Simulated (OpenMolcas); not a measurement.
# AlGeH4Cl (SMILES [Cl][AlH][GeH3]), step by step

Wanted: a single-point energy (HF/ANO-R0), then the energy (CASSCF(2,2)/ANO-R1), then an energy scan (CASPT2(2,2)/ANO-R1), then the energy along one coordinate (SC-NEVPT2(2,2)/ANO-R1), then an energy scan (MC-PDFT[tPBE](2,2)/ANO-R1) of AlGeH4Cl. 

Program for the calculation: OpenMolcas 26.06.

## Step 1: The system as given

AlGeH4Cl: 7 atoms, total charge 0, spin state singlet. SMILES: `[Cl][AlH][GeH3]`. Geometry: relaxed at PBE0-D4/def2-TZVP.

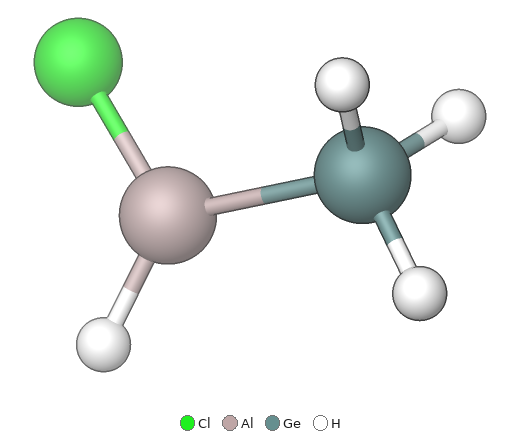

The structure, seen from a chosen angle (chlorine green, aluminium light grey, germanium teal, hydrogen white).

## Step 2: A single-point energy at HF/ANO-R0 (sfX2C) (run 1)

input.xyz reads:

```xyz
7

Cl    -2.499300    -1.527200    -0.126900
Al    -0.425400    -1.314700     0.144500
Ge     0.501100     0.959800    -0.093300
H      0.379500    -2.632000     0.480000
H      0.225700     1.522500    -1.499900
H     -0.144000     1.926400     0.916800
H      2.023700     0.997300     0.133100
```

step1.inp reads:

```
* AlClGeH4 Hartree-Fock

&gateway
 coord = input.xyz
 basis = ANO-R0
 group = NoSym

&seward

&scf
 prorbitals = 0

&localisation
 occupied
 freeze
 pipek-mezey

&localisation
 fileorb = $Project.LocOrb
 virtual
 pipek-mezey
```

Launch:

```
$ export MOLCAS_MEM=1860
$ pymolcas step1.inp > step1.log
```

Log (excerpt; [...] marks lines left out):

```text
--- Start Module: gateway ---
[...]
--- Stop Module: gateway /rc=_RC_ALL_IS_WELL_ ---
[...]
      Basis functions           40
[...]
       Convergence after   9 Iterations
[...]
::    Total SCF energy                              -2802.3704341455
[...]
      Total spin, S                                     0.0000000000
[...]
      Total electronic charge=   66.000000
      Total            charge=   -0.000000
[...]
      Dipole Moment (debye):
      Origin of the operator (angstrom)=   -0.4241   -0.1151   -0.0529
                   X= -8.3994E-01               Y= -4.8510E-01               Z= -4.2306E-02           Total=  9.7088E-01
      Quadrupole Moment (debye*angstrom):
[...]
--- Start Module: localisation ---
[...]
--- Stop Module: localisation /rc=_RC_ALL_IS_WELL_ ---
--- Start Module: localisation ---
[...]
--- Stop Module: localisation /rc=_RC_ALL_IS_WELL_ ---
[...]
```

Wall time 6.6 s (1 thread of Intel Xeon Platinum 8259CL at 2.50GHz (Skylake/Cascade Lake), shared host); peak memory 0.41 GiB.

## Step 3: A single-point energy at CASSCF(2,2)/ANO-R1 (sfX2C, RICD fitting) (run 2)

input.xyz is that of step 2.

step2.inp reads:

```
* AlClGeH4 CASSCF

&GATEWAY
  Coord=input.xyz
  Basis=ANO-R0
  Group=NoSym

&SEWARD

&RASSCF
  FileOrb=$CurrDir/step1.LocOrb
  Alter=1
  1 34 35
  Spin=1
  Nactel=2 0 0
  Inactive=32
  Ras2=2
  OrbListing=Nothing
>>> COPY $Project.RunFile RUNFIL1
>>> COPY $Project.RasOrb INPORB

&GATEWAY
  Coord=input.xyz
  Basis=ANO-R1
  Group=NoSym
  RICD

&SEWARD
>>> COPY $Project.RunFile RUNFIL2

&EXPBAS

&RASSCF
  FileOrb=$Project.ExpOrb
  Spin=1
  Nactel=2 0 0
  Inactive=32
  Ras2=2
  OrbListing=Nothing
  OrbAppear=Compact
```

Launch:

```
$ export MOLCAS_MEM=1860
$ pymolcas step2.inp > step2.log
```

Log (excerpt; [...] marks lines left out):

```text
--- Start Module: gateway ---
[...]
      Basis functions           40
[...]
      Number of active orbitals                  2
[...]
      Spin quantum number                      0.0
[...]
      Active orbitals                            2
[...]
      Number of CSFs                             3
[...]
      Number of root(s) required                 1
[...]
      Convergence after 12 iterations
[...]
      printout of CI-coefficients larger than  0.05 for root  1
      energy=   -2802.376436
      conf/sym  11     Coeff  Weight
             1  20   0.99572 0.99146
             3  02  -0.09240 0.00854
      Natural orbitals and occupation numbers for root  1
      sym 1:   1.982925   0.017075
      ************************************************************************************************************************
      *                                                    Final results                                                     *
[...]
::    RASSCF root number  1 Total energy:  -2802.37643617
[...]
      Basis functions           95
[...]
      Convergence after 14 iterations
[...]
::    RASSCF root number  1 Total energy:  -2802.80693330
[...]
      Total electronic charge=   66.000000
      Total            charge=   -0.000000
[...]
```

Wall time 26 s (1 thread of Intel Xeon Platinum 8259CL at 2.50GHz (Skylake/Cascade Lake), shared host); peak memory 0.41 GiB.

## Step 4: The energy along one coordinate at CASPT2(2,2)/ANO-R1 (sfX2C, RICD fitting, ipea shift 0.25 Eh, pt2 variant SS) (run 3)

step3.input reads:

```
* AlClGeH4 CASPT2
>>> EXPORT MOLCAS_PRINT=2
>>> COPY $CurrDir/step2.RasOrb $Project.RasOrb
>>> ForEach K in (1, 2, 3, 4, 5, 6, 7, 8, 9)
&GATEWAY
Coord
$CurrDir/point$K.xyz
Basis
ANO-R1
Group
NoSym
RICD
&SEWARD
&RASSCF
FileOrb
$Project.RasOrb
Spin
1
Nactel
2 0 0
Inactive
32
Ras2
2
OrbListing
Nothing
OrbAppear
Compact
&CASPT2
Imaginary
0.2
Frozen
19
>>> EndDo
```

Launch:

```
$ export MOLCAS_MEM=1860
$ pymolcas step3.input > step3.log
```

Log:

```text
--- Start Module: gateway ---

                                              &GATEWAY

                       available to each process: 1.9 GB of memory, 1 thread

++    Symmetry information:
      ---------------------

                    Character Table for C1

                             E
                    a        1  x, y, xy, Rz, z, xz, Ry, yz, Rx, I
--

++    Basis set information:
      ----------------------

      Basis set label: CL.ANO-R...4S3P1D.

      Electronic valence basis set:
      ------------------
      Associated Effective Charge  17.000000 au
      Associated Actual Charge     17.000000 au
      Nuclear Model: Finite nucleus - Gaussian distribution
        Gaussian exponent, Xi/bohr**(-2):  3.84638E+08

      Shell  nPrim  nBasis  Cartesian Spherical Contaminant
         s      17       4        X
         p      11       3        X
         d       7       1                 X

      Basis set label: AL.ANO-R...4S3P1D.

      Electronic valence basis set:
      ------------------
      Associated Effective Charge  13.000000 au
      Associated Actual Charge     13.000000 au
      Nuclear Model: Finite nucleus - Gaussian distribution
        Gaussian exponent, Xi/bohr**(-2):  4.43360E+08

      Shell  nPrim  nBasis  Cartesian Spherical Contaminant
         s      16       4        X
         p      11       3        X
         d       7       1                 X

      Basis set label: GE.ANO-R...5S4P3D1F.

      Electronic valence basis set:
      ------------------
      Associated Effective Charge  32.000000 au
      Associated Actual Charge     32.000000 au
      Nuclear Model: Finite nucleus - Gaussian distribution
        Gaussian exponent, Xi/bohr**(-2):  2.52356E+08

      Shell  nPrim  nBasis  Cartesian Spherical Contaminant
         s      20       5        X
         p      15       4        X
         d       9       3                 X
         f       6       1                 X

      Basis set label: H.ANO-R...2S1P.

      Electronic valence basis set:
      ------------------
      Associated Effective Charge   1.000000 au
      Associated Actual Charge      1.000000 au
      Nuclear Model: Finite nucleus - Gaussian distribution
        Gaussian exponent, Xi/bohr**(-2):  2.12482E+09

      Shell  nPrim  nBasis  Cartesian Spherical Contaminant
         s       7       2        X
         p       4       1        X
--

++    Molecular structure info:
      -------------------------

                    ************************************************
                    **** Cartesian Coordinates / bohr, angstrom ****
                    ************************************************

     Center  Label                x              y              z                     x              y              z
        1      CL1             -4.548119      -2.456687      -0.284689             -2.406761      -1.300023      -0.150651
        2      AL2             -0.629016      -2.055121       0.228183             -0.332861      -1.087523       0.120749
        3      GE3              0.946942       1.813759      -0.176311              0.501100       0.959800      -0.093300
        4      H4               0.892024      -4.544457       0.862186              0.472039      -2.404823       0.456249
        5      H5               0.426511       2.877108      -2.834400              0.225700       1.522500      -1.499900
        6      H6              -0.272121       3.640368       1.732501             -0.144000       1.926400       0.916800
        7      H7               3.824239       1.884624       0.251523              2.023700       0.997300       0.133100

                    ***************************************
                    *    InterNuclear Distances / bohr    *
                    ***************************************

               1 CL1           2 AL2           3 GE3           4 H4            5 H5            6 H6
    1 CL1      0.000000
    2 AL2      3.972866        0.000000
    3 GE3      6.960183        4.197081        0.000000
    4 H4       5.938793        2.985351        6.442702        0.000000
    5 H5       7.726406        5.900884        2.909810        8.304281        0.000000
    6 H6       7.715394        5.901605        2.909670        8.312884        4.682653        0.000000
    7 H7       9.446210        5.945890        2.909794        7.092522        4.696009        4.696392

               7 H7
    7 H7       0.000000

                    *******************************************
                    *    InterNuclear Distances / angstrom    *
                    *******************************************

               1 CL1           2 AL2           3 GE3           4 H4            5 H5            6 H6
    1 CL1      0.000000
    2 AL2      2.102350        0.000000
    3 GE3      3.683170        2.221000        0.000000
    4 H4       3.142674        1.579780        3.409331        0.000000
    5 H5       4.088638        3.122613        1.539805        4.394436        0.000000
    6 H6       4.082811        3.122995        1.539731        4.398989        2.477953        0.000000
    7 H7       4.998719        3.146430        1.539797        3.753201        2.485021        2.485223

               7 H7
    7 H7       0.000000

[... 149 lines left out ...]
      Convergence after 11 iterations
[... 12 lines left out ...]
      conf/sym  11     Coeff  Weight
[... 14 lines left out ...]
      RASSCF energy for state  1                  -2802.78773726
[... 42 lines left out ...]
      Dipole Moment (debye):
[... 124 lines left out ...]
      Imaginary shift                            0.20
[... 50 lines left out ...]
      Total energy:           -2803.4661008541
[... 296 lines left out ...]
                                         RASSCF iterations: Energy and convergence statistics
[... 22 lines left out ...]
      energy=   -2802.806923
[... 11 lines left out ...]
++    Final optimization conditions:
[... 17 lines left out ...]
      Von Neumann Entropy (Root   1) =  0.06789
[... 111 lines left out ...]
 ###    WARNING: User changed nr of frozen orbitals.                         ###
[... 88 lines left out ...]
      Reference energy:       -2802.8069231292
[... 231 lines left out ...]
      Nuclear repulsion energy =  263.66928455
[... 90 lines left out ...]
      printout of CI-coefficients larger than  0.05 for root  1
[... 9 lines left out ...]
      *                                                    Final results                                                     *
[... 19 lines left out ...]
::    RASSCF root number  1 Total energy:  -2802.80438652
[... 100 lines left out ...]
      Spin density orbitals for root   1 are written to the SPDORB.1 file
[... 97 lines left out ...]
  FINAL CASPT2 RESULT:
[... 30 lines left out ...]
::    CASPT2 Root  1     Total energy:  -2803.47338768
[... 290 lines left out ...]
      Note: transformation to natural orbitals
[... 8 lines left out ...]
      Natural orbitals and occupation numbers for root  1
[... 20 lines left out ...]
      Final state energy(ies):
[... 102 lines left out ...]
      Natural orbitals for root   1 are written to the RASORB.1 file
[... 72 lines left out ...]
 Compute H0 matrices for state    1
[... 33 lines left out ...]
      Reference weight:           0.86239
[... 305 lines left out ...]
      Convergence after 10 iterations
[... 12 lines left out ...]
      conf/sym  11     Coeff  Weight
[... 14 lines left out ...]
      RASSCF energy for state  1                  -2802.75560375
[... 42 lines left out ...]
      Dipole Moment (debye):
[... 124 lines left out ...]
      Imaginary shift                            0.20
[... 48 lines left out ...]
      Total energy:           -2803.4178432342
[... 296 lines left out ...]
                                         RASSCF iterations: Energy and convergence statistics
[... 22 lines left out ...]
      energy=   -2802.732039
[... 11 lines left out ...]
++    Final optimization conditions:
[... 17 lines left out ...]
      Von Neumann Entropy (Root   1) =  0.72163
[... 111 lines left out ...]
 ###    WARNING: User changed nr of frozen orbitals.                         ###
[... 85 lines left out ...]
      Reference energy:       -2802.7320394418
[... 231 lines left out ...]
      Nuclear repulsion energy =  198.32819193
[... 90 lines left out ...]
      printout of CI-coefficients larger than  0.05 for root  1
[... 9 lines left out ...]
      *                                                    Final results                                                     *
[... 19 lines left out ...]
::    RASSCF root number  1 Total energy:  -2802.72163133
[... 100 lines left out ...]
      Spin density orbitals for root   1 are written to the SPDORB.1 file
[... 95 lines left out ...]
  FINAL CASPT2 RESULT:
[... 30 lines left out ...]
::    CASPT2 Root  1     Total energy:  -2803.37974139
[... 290 lines left out ...]
      Note: transformation to natural orbitals
[... 8 lines left out ...]
      Natural orbitals and occupation numbers for root  1
[... 20 lines left out ...]
      Final state energy(ies):
[... 102 lines left out ...]
      Natural orbitals for root   1 are written to the RASORB.1 file
[... 72 lines left out ...]
 Compute H0 matrices for state    1
[... 31 lines left out ...]
      Reference weight:           0.86527
[... 305 lines left out ...]
      Convergence after  9 iterations
[... 12 lines left out ...]
      conf/sym  11     Coeff  Weight
[... 14 lines left out ...]
      RASSCF energy for state  1                  -2802.71806698
[... 42 lines left out ...]
      Dipole Moment (debye):
[... 51 lines left out ...]
      NBO located      1.004 non-bonded electrons on atom GE3
      NBO located      1.001 non-bonded electrons on atom GE3
      NBO located      0.999 non-bonded electrons on atom GE3
      NBO located      0.999 non-bonded electrons on atom GE3
      NBO located      1.000 non-bonded electrons on atom GE3
      NBO located      1.000 non-bonded electrons on atom GE3
      NBO located      1.000 non-bonded electrons on atom GE3
      NBO located      1.000 non-bonded electrons on atom GE3
      NBO located      1.000 non-bonded electrons on atom GE3
      NBO located      1.000 non-bonded electrons on atom GE3
      NBO located      1.000 non-bonded electrons on atom GE3
      NBO located      1.000 non-bonded electrons on atom GE3
      The remaining    8.629 electrons are to be considered as diffuse
--

--

      Average orbitals are written to the RASORB file
      Natural orbitals for root   1 are written to the RASORB.1 file
      Spin density orbitals for root   1 are written to the SPDORB.1 file

--- Stop Module: rasscf /rc=_RC_ALL_IS_WELL_ ---
--- Module rasscf spent 4 seconds ---

--- Start Module: caspt2 ---

                                              &CASPT2

                       available to each process: 1.9 GB of memory, 1 thread

 ###############################################################################
 ###    WARNING: User changed nr of frozen orbitals.                         ###
 ###############################################################################

++    Wave function specifications:
      -----------------------------

      Number of closed shell electrons          26
      Number of electrons in active shells       2
      Max number of holes in RAS1 space          0
      Max number of electrons in RAS3 space      0
      Number of inactive orbitals               13
      Number of active orbitals                  2
      Number of secondary orbitals              61
      Spin quantum number                      0.0
      State symmetry                             1
      Number of CSFs                             3
      Number of CASSCF root(s) available         1
      CASPT2 state passed to geometry opt.       1
      A file JOBMIX will be created
      This is a CASSCF or RASSCF reference function
--

++    Orbital specifications:
      -----------------------

      Symmetry species                           1
                                                 a
      Frozen orbitals                           19
      Inactive orbitals                         13
      Active orbitals                            2
      Secondary orbitals                        61
      Deleted orbitals                           0
      Number of basis functions                 95
--

++    CASPT2 specifications:
      ----------------------

      Type of calculation                        SS-CASPT2
      Fock operator                              state-specific
      IPEA shift                                 0.25
      Real shift                                 0.00
      Imaginary shift                            0.20
      The input orbitals will be transformed to quasi-canonical
--

--------------------------------------------------------------------------------
 Estimated memory requirements:
  POLY3 :                   250070
  RHS:                      617266
  SIGMA :                   594162
  PRPCTL:                        0
 Available workspace:    232485766

++ CASPT2 computation for group   1

********************************************************************************
 Multi-State initialization phase begins for group   1
--------------------------------------------------------------------------------
********************************************************************************
 Compute H0 matrices for state    1
--------------------------------------------------------------------------------
--------------------------------------------------------------------------------
 H0 matrices have been computed.

********************************************************************************
  CASPT2 EQUATION SOLUTION
--------------------------------------------------------------------------------

  Total nr of CASPT2 parameters:
   Before reduction:      446975
   After  reduction:      437487

 Variance of |WF0>:       5.5477397704

 The contributions to the second order correlation energy in atomic units.
-----------------------------------------------------------------------------------------------------------------------------
  IT.      VJTU        VJTI        ATVX        AIVX        VJAI        BVAT        BJAT        BJAI        TOTAL       RNORM
-----------------------------------------------------------------------------------------------------------------------------
   1    -0.000000   -0.000001   -0.000000   -0.004313   -0.011972   -0.000007   -0.033525   -0.604785   -0.654604    0.000549
   2    -0.000000   -0.000001   -0.000000   -0.004334   -0.011976   -0.000007   -0.033532   -0.604795   -0.654644    0.000045
   3    -0.000000   -0.000001   -0.000000   -0.004334   -0.011976   -0.000007   -0.033531   -0.604794   -0.654643    0.000003
-----------------------------------------------------------------------------------------------------------------------------

  FINAL CASPT2 RESULT:

      Reference energy:       -2802.7180669829
      E2 (Non-variational):      -0.6546429711
      Shift correction:          -0.0025608825
      E2 (Variational):          -0.6572038535
      Total energy:           -2803.3752708364
      Residual norm:              0.0000001822
      Reference weight:           0.86527

      Contributions to the CASPT2 correlation energy
      Active & Virtual Only:         -0.0000071039
      One Inactive Excited:          -0.0378648794
      Two Inactive Excited:          -0.6167709878

++ Denominators, etc.
--------------------------------------------------------------------------------------------------------------
 Report on small energy denominators, large coefficients, and large energy contributions.
CASE  SYMM ACTIVE-MIX  NON-ACTIVE INDICES          DENOMINATOR     RHS VALUE       COEFFICIENT     CONTRIBUTION
ATVX     1  Mu1.0001  Se1.035                       0.27607812     -0.00000002      0.00000004     -0.00000000
ATVX     1  Mu1.0002  Se1.035                       0.28182938      0.00000001     -0.00000003     -0.00000000
ATVX     1  Mu1.0001  Se1.036                       0.29208434      0.00000031     -0.00038724     -0.00000000
[... 19 lines of this table left out ...]
BJAIM    1  Se1.054 In1.031 Se1.054 In1.032         2.40462951     -0.13151364      0.05434282     -0.00714682
--

   (Skipping property calculation,
    use PROP keyword to activate)
--

  Total CASPT2 energies:
::    CASPT2 Root  1     Total energy:  -2803.37527084

  A NEW JOBIPH FILE NAMED 'JOBMIX' IS PREPARED.
********************************************************************************
--- Stop Module: caspt2 /rc=_RC_ALL_IS_WELL_ ---
--- Module caspt2 spent 2 seconds ---

>>> END FOREACH

.##################.
.# Happy landing! #.
.##################.

    Timing: Wall=186.67 User=169.10 System=12.44
```

It took 3.1 min on 1 thread of Intel Xeon Platinum 8259CL at 2.50GHz (Skylake/Cascade Lake), shared host; peak memory 0.16 GiB.

The scan, from its lowest point:

| Ge3–Al2 (Å) | energy (kJ/mol) |
| --- | --- |
| 2.221 | 35.9 |
| 2.467 | 0.0 |
| 2.714 | 16.7 |
| 3.084 | 77.8 |
| 3.578 | 162.6 |
| 4.195 | 230.8 |
| 4.935 | 262.6 |
| 5.922 | 272.3 |
| 7.402 | 274.4 |

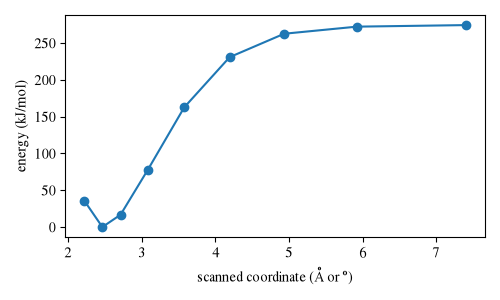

Energy along the scan.

(Part 1 of 3 ends here.)
